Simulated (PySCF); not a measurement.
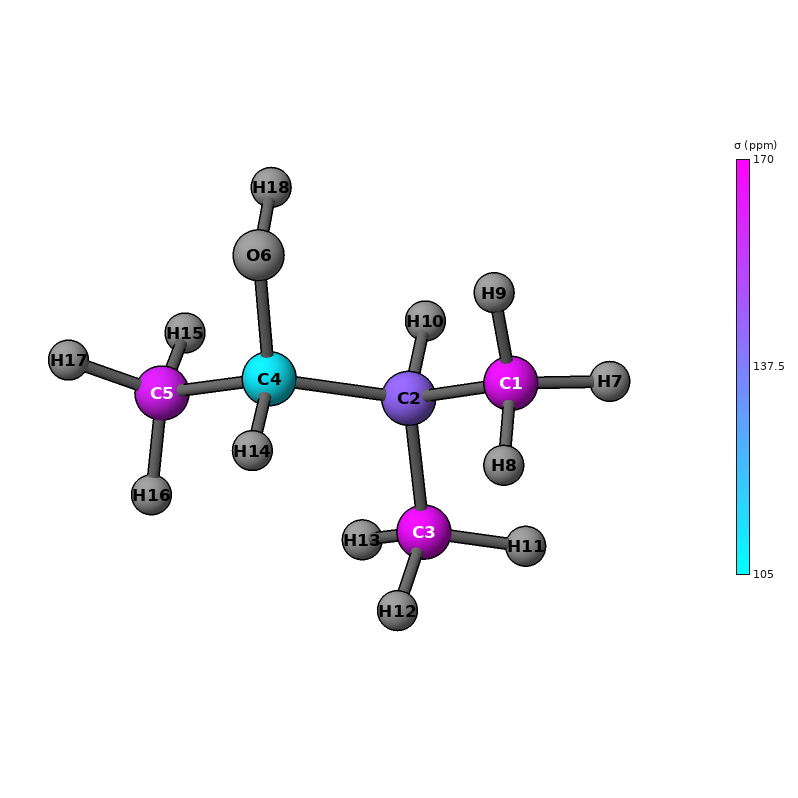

Atoms are coloured by their isotropic NMR shieldings (C only, the others grey). Geometry: an end point of a reaction path computed with GFN2-xTB. Method: GIAO PBE0/pcSseg-1 NMR shielding, non-relativistic, gas phase (PySCF 2.14.0).

Give the isotropic NMR shieldings of the C atoms atom by atom.

```
atom  σ (ppm)
  C1    165.0
  C2    143.1
  C3    165.8
  C4    109.6
  C5    161.5
```

Timing: the PBE0/pcSseg-1 NMR shielding run behind this (18 atoms in its input) took 55 s of wall time on one thread (processor not recorded).
